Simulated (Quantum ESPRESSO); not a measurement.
# In2Te2, 2 layers, AA' stacking: a series in the field along the normal, part 2 of 4

Wanted: a table for In2Te2, 2 layers, AA' stacking against the field along the normal, and what can be fitted to it.

Quantum ESPRESSO 7.5; plane-wave DFT, PBE, GBRV ultrasoft pseudopotentials.

So far. Step 2 (Relaxing cell and ions of the reference):  The last row is no step: it is a fresh SCF in the final cell with a new plane-wave basis, +1 meV from the row before.

## Step 3: Self-consistent run, 0 V/Å

The self-consistent run of this member.

Level of this step: plane-wave DFT, PBE, GBRV ultrasoft pseudopotentials (Quantum ESPRESSO 7.5).

Contents of m0.scf.in:

```
&control
  prefix = 'm0.scf'
  outdir = './out'
  pseudo_dir = './pseudo'
  calculation = 'scf'
  tprnfor = .true.
  tefield = .true.
  dipfield = .true.
/
&system
  ibrav = 0
  nat = 8
  ntyp = 2
  ecutwfc = 40
  ecutrho = 200
  occupations = 'smearing'
  smearing = 'fd'
  degauss = 0.002
  edir = 3
  emaxpos = 0.97
  eopreg = 0.04
  eamp = 0.0
  nbnd = 44
/
&electrons
  conv_thr = 1e-09
  mixing_beta = 0.4
  electron_maxstep = 120
  mixing_mode = 'plain'
/
ATOMIC_SPECIES
  Te  127.6000  te_pbe_v1.uspp.F.UPF
  In  114.8180  in_pbe_v1.4.uspp.F.UPF
CELL_PARAMETERS angstrom
  4.31690620300000 0.00000000000000 0.00000000000000
  -2.15845310100000 3.73855043800000 0.00000000000000
  0.00000000000000 0.00000000000000 30.79866700600000
ATOMIC_POSITIONS crystal
  Te  0.333333333300 0.666666666700 0.266018939700
  In  0.000000000000 0.000000000000 0.311668162700
  In  0.000000000000 0.000000000000 0.402236643800
  Te  0.333333333300 0.666666666700 0.447905437600
  Te  0.000000000000 0.000000000000 0.552094562400
  In  0.333333333300 0.666666666700 0.597763356200
  In  0.333333333300 0.666666666700 0.688331837300
  Te  0.000000000000 0.000000000000 0.733981060300
K_POINTS automatic
  6 6 1 0 0 0
```

The run is started by

```bash
$ OMP_NUM_THREADS=1 mpirun -n 4 pw.x -nk 2 -in m0.scf.in > m0.scf.out
```

The log of the run:

```text
[banner, memory and clock lines left out]
Program PWSCF v.7.5 starts
[citation notice left out]

[...]
bravais-lattice index     =            0
     lattice parameter (alat)  =       8.1578  a.u.
     unit-cell volume          =    3354.3191 (a.u.)^3
     number of atoms/cell      =            8
     number of atomic types    =            2
     number of electrons       =        76.00
     number of Kohn-Sham states=           44
     kinetic-energy cutoff     =      40.0000  Ry
     charge density cutoff     =     200.0000  Ry
     scf convergence threshold =      1.0E-09
     mixing beta               =       0.4000
     number of iterations used =            8  plain     mixing
     Exchange-correlation=  SLA  PW   PBX  PBC
                           (   1   4   3   4   0   0   0)

[...]
PseudoPot. # 1 for Te read from file:
     ./pseudo/te_pbe_v1.uspp.F.UPF
     Pseudo is Ultrasoft + core correction, Zval =  6.0
     Generated by new atomic code, or converted to UPF format
     Using radial grid of  891 points,  5 beta functions with:
                l(1) =   0
                l(2) =   0
                l(3) =   1
                l(4) =   1
                l(5) =   2
     Q(r) pseudized with  6 coefficients,  rinner =    1.800   1.800   1.800
                                                       1.800   1.800

     PseudoPot. # 2 for In read from file:
     ./pseudo/in_pbe_v1.4.uspp.F.UPF
     Pseudo is Ultrasoft + core correction, Zval = 13.0
     Generated by new atomic code, or converted to UPF format
     Using radial grid of  889 points,  6 beta functions with:
                l(1) =   0
                l(2) =   0
                l(3) =   1
                l(4) =   1
                l(5) =   2
                l(6) =   2
     Q(r) pseudized with  6 coefficients,  rinner =    1.400   1.400   1.400
                                                       1.400   1.400

     atomic species   valence    mass     pseudopotential
     Te                6.00   127.60000     Te( 1.00)
     In               13.00   114.81800     In( 1.00)

     No symmetry found

[...]
number of k points=    20  Fermi-Dirac smearing, width (Ry)=  0.0020
[...]
Dense  grid:   160389 G-vectors     FFT dimensions: (  40,  40, 270)

     Smooth grid:   114883 G-vectors     FFT dimensions: (  36,  36, 240)

     Initial potential from superposition of free atoms

     starting charge      69.9991, renormalised to      76.0000

     negative rho (up, down):  3.380E-04 0.000E+00

     Adding external electric field

     Computed dipole along edir(3) :
        Dipole                0.0000 Ry au,          0.0000 Debye
        Dipole field          0.0000 Ry au,

        Potential amp.       -0.0000 Ry
        Total length         55.8730 bohr

     Starting wfcs are   52 randomized atomic wfcs

     per-process dynamical memory:   108.2 Mb

     Self-consistent Calculation

     iteration #  1     ecut=    40.00 Ry     beta= 0.40
     Davidson diagonalization with overlap
     ethr =  1.00E-02,  avg # of iterations =  2.4

     negative rho (up, down):  1.786E-04 0.000E+00

     Adding external electric field

     Computed dipole along edir(3) :
        Dipole                0.0000 Ry au,          0.0000 Debye
        Dipole field          0.0000 Ry au,

        Potential amp.       -0.0000 Ry
        Total length         55.8730 bohr

     total energy              =    -638.40547118 Ry
     estimated scf accuracy    <       8.07478089 Ry

     iteration #  2     ecut=    40.00 Ry     beta= 0.40
[...]
negative rho (up, down):  1.383E-04 0.000E+00

[...]
Dipole                0.0004 Ry au,          0.0010 Debye
[...]
total energy              =    -640.03542002 Ry
     estimated scf accuracy    <       0.19768259 Ry

     iteration #  3     ecut=    40.00 Ry     beta= 0.40
[...]
negative rho (up, down):  1.687E-04 0.000E+00

[...]
Dipole               -0.0005 Ry au,         -0.0013 Debye
[...]
total energy              =    -640.06935642 Ry
     estimated scf accuracy    <       0.16810120 Ry

     iteration #  4     ecut=    40.00 Ry     beta= 0.40
[...]
negative rho (up, down):  2.089E-04 0.000E+00

[...]
Dipole                0.0005 Ry au,          0.0012 Debye
[...]
total energy              =    -640.08305781 Ry
     estimated scf accuracy    <       0.12047645 Ry

     iteration #  5     ecut=    40.00 Ry     beta= 0.40
[...]
negative rho (up, down):  1.673E-04 0.000E+00

[...]
Dipole               -0.0018 Ry au,         -0.0045 Debye
[...]
total energy              =    -640.09302356 Ry
     estimated scf accuracy    <       0.01715721 Ry

     iteration #  6     ecut=    40.00 Ry     beta= 0.40
[...]
negative rho (up, down):  1.372E-04 0.000E+00

[...]
Dipole                0.0048 Ry au,          0.0122 Debye
[...]
total energy              =    -640.09469390 Ry
     estimated scf accuracy    <       0.00140552 Ry

[...]
iteration # 14     ecut=    40.00 Ry     beta= 0.40
[...]
negative rho (up, down):  1.274E-04 0.000E+00

[...]
Dipole               -0.0000 Ry au,         -0.0000 Debye
[...]
total energy              =    -640.09479672 Ry
     estimated scf accuracy    <       0.00000004 Ry

     iteration # 15     ecut=    40.00 Ry     beta= 0.40
[...]
negative rho (up, down):  1.274E-04 0.000E+00

[...]
Dipole               -0.0000 Ry au,         -0.0000 Debye
[...]
total energy              =    -640.09479673 Ry
     estimated scf accuracy    <          8.0E-09 Ry

     iteration # 16     ecut=    40.00 Ry     beta= 0.40
[...]
negative rho (up, down):  1.274E-04 0.000E+00

[...]
Dipole                0.0000 Ry au,          0.0000 Debye
[...]
total energy              =    -640.09479673 Ry
     estimated scf accuracy    <          1.7E-09 Ry

     iteration # 17     ecut=    40.00 Ry     beta= 0.40
[...]
negative rho (up, down):  1.274E-04 0.000E+00

[...]
Dipole               -0.0000 Ry au,         -0.0001 Debye
[...]
End of self-consistent calculation

          k = 0.0000 0.0000 0.0000 ( 14391 PWs)   bands (ev):

   -13.5954 -13.5953 -13.4201 -13.4201 -13.4201 -13.4201 -13.3348 -13.3348
   -13.3347 -13.3347 -13.3189 -13.3189 -13.3189 -13.3189 -13.1687 -13.1687
   -13.1686 -13.1686 -13.0576 -13.0574 -10.5443 -10.3314 -10.2887 -10.1640
    -4.6339  -4.3991  -2.6069  -2.0712   0.1854   0.1981   0.1981   0.3648
     0.3648   0.4122   0.4122   0.4966   0.4966   0.9487   2.0241   2.6756
     3.0960   3.1076   4.4731   4.4731

          k = 0.0000 0.1925 0.0000 ( 14324 PWs)   bands (ev):

   -13.5908 -13.5908 -13.4443 -13.4438 -13.4203 -13.4202 -13.3420 -13.3417
   -13.3340 -13.3339 -13.3254 -13.3253 -13.3089 -13.3088 -13.1822 -13.1819
   -13.1702 -13.1701 -13.0443 -13.0442 -10.3270 -10.1217 -10.0817  -9.9655
    -4.5301  -4.3750  -2.6156  -2.4247  -1.1271  -0.8899  -0.7808  -0.4631
    -0.1553   0.0314   0.0989   0.2149   0.4609   0.9252   2.9338   3.0701
     3.3346   3.5390   4.4748   4.6196

[...]
the Fermi energy is     1.4568 ev

!    total energy              =    -640.09479673 Ry
     estimated scf accuracy    <          1.3E-10 Ry
     smearing contrib. (-TS)   =      -0.00000000 Ry
     internal energy E=F+TS    =    -640.09479673 Ry

     The total energy is F=E-TS. E is the sum of the following terms:
     one-electron contribution =   -2825.53658988 Ry
     hartree contribution      =    1446.72180696 Ry
     xc contribution           =    -208.85791699 Ry
     ewald contribution        =     947.57790317 Ry
     electric field correction =       0.00000000 Ry

     convergence has been achieved in  17 iterations

     negative rho (up, down):  1.274E-04 0.000E+00

     Forces acting on atoms (cartesian axes, Ry/au):

     atom    1 type  1   force =     0.00000004    0.00000004   -0.00328986
     atom    2 type  2   force =    -0.00000004   -0.00000001   -0.00234515
     atom    3 type  2   force =    -0.00000006   -0.00000001    0.00028212
     atom    4 type  1   force =     0.00000004    0.00000002   -0.00063789
     atom    5 type  1   force =     0.00000003    0.00000001    0.00063926
     atom    6 type  2   force =    -0.00000001    0.00000001   -0.00028461
     atom    7 type  2   force =    -0.00000004   -0.00000006    0.00234375
     atom    8 type  1   force =     0.00000004    0.00000001    0.00329238

     Total force =     0.005799     Total SCF correction =     0.000072

[...]
```

Elapsed: 2.6 min, on 4 MPI ranks of Arm Neoverse V1, shared host; peak memory 1 GiB; 10 min of CPU time.

This step gave:

| Quantity | Value |
| --- | --- |
| free energy | -8708.9334 eV |
| Fermi energy | 1.457 eV |
| dipole along the normal | -2.08e-5 e·Å |
| valence top, on the run's zero | 0.9487 eV |
| conduction bottom, on the run's zero | 1.962 eV |
| gap by band count | 1.013 eV |

## Step 4: Potential by pp.x, 0 V/Å

plot_num = 11 writes the bare and Hartree potential, from which vacuum levels or, in a crystal, the mean potential are read.

Contents of m0.pot.in:

```
&inputpp
  prefix = 'm0.scf'
  outdir = './out'
  filplot = 'm0.pot.dat'
  plot_num = 11
/
```

The run is started by

```bash
$ OMP_NUM_THREADS=1 mpirun -n 4 pp.x -in m0.pot.in > m0.pot.out
```

The log of the run:

```text
[banner, memory and clock lines left out]
Program POST-PROC v.7.5 starts

          URL

     ./out/m0.scf.save/

     IMPORTANT: XC functional enforced from input :
     Exchange-correlation= PBE
                           (   1   4   3   4   0   0   0)
     Any further DFT definition will be discarded
     Please, verify this is what you really want

     negative rho (up, down):  1.274E-04 0.000E+00

     Adding external electric field

     Computed dipole along edir(3) :
        Dipole               -0.0000 Ry au,         -0.0001 Debye
        Dipole field         -0.0000 Ry au,

        Potential amp.        0.0000 Ry
        Total length         55.8730 bohr

     Calling punch_plot, plot_num =  11

     Adding external electric field

     Computed dipole along edir(3) :
        Dipole               -0.0000 Ry au,         -0.0001 Debye
        Dipole field         -0.0000 Ry au,

        Potential amp.        0.0000 Ry
        Total length         55.8730 bohr

     Writing data to file  m0.pot.dat
     Message from routine chdens:
     namelist plot not found or invalid, exiting
```

The job ended after 1.3 s (4 MPI ranks; peak memory 0.16 GiB; 4.8 s of CPU time).

Read from the output:

| Property | Result |
| --- | --- |
| slope of the potential above | 1.09e-4 eV/Å |
| upper vacuum line continued to the top atoms, over the valence top | 5.119 eV |
| slope of the potential below | -7.89e-5 eV/Å |
| lower vacuum line continued to the bottom atoms, over the valence top | 5.119 eV |
| vacuum level at the upper face over the valence top of the mesh | 5.119 eV |
| vacuum level at the lower face over the valence top of the mesh | 5.119 eV |

The potential energy, planar mean oscillates, so the rows of the table below give means over windows of 2.74 Å about each position, cut where the curve ends. Its maxima inside the range that stand out by 2 % of the span (Å: eV): 8.2: 15.5, 11.0: 2.79, 13.8: 15.6, 15.4: 4.08, 17.0: 15.6, 19.8: 2.79, 22.6: 15.5. Its minima: 7.3: 2.35, 9.6: -8.04, 12.4: -8.09, 14.7: 2.23, 16.1: 2.23, 18.4: -8.09, 21.2: -8.04, 23.5: 2.35.

Electrostatic potential energy of an electron, with the sawtooth; zero at the highest filled level of the SCF mesh. Table of potential energy, planar mean by z; means over each step:

```
z (Å)  potential energy, planar mean (eV)
 1.37                                5.12
 4.11                                5.12
 6.85                                6.16
 9.59                              -0.556
12.33                              -0.883
15.07                                5.83
17.81                                1.79
20.55                               -2.28
23.29                                7.10
26.03                                5.10
28.77                                5.12
```

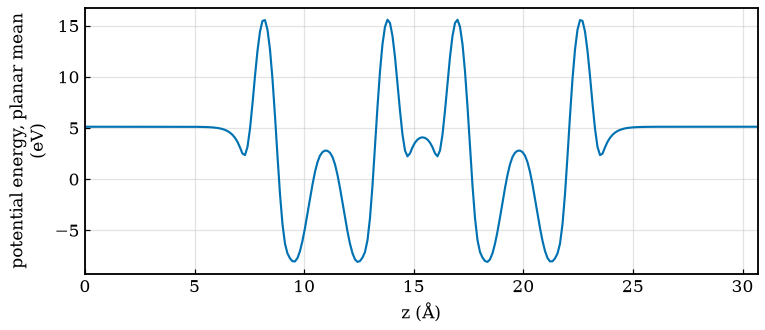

Potential energy, planar mean, plotted against z.

(Part 2 of 4 ends here.)

[Logs are printed without paths, hosts, clocks, repeated set-up lines and the standing remarks that a program may print on its own settings, such as how far it seeks lower states.]

[Hosts, paths, dates, database ids (printed as entryN), source tags and the programs' standing remarks are cut or masked in the printed files.]

[Maps of the electrostatic potential energy from the unnamed code leave out the sawtooth potential of an applied field or a dipole correction, so their vacuum need not be flat; planar profiles and work functions include it.]
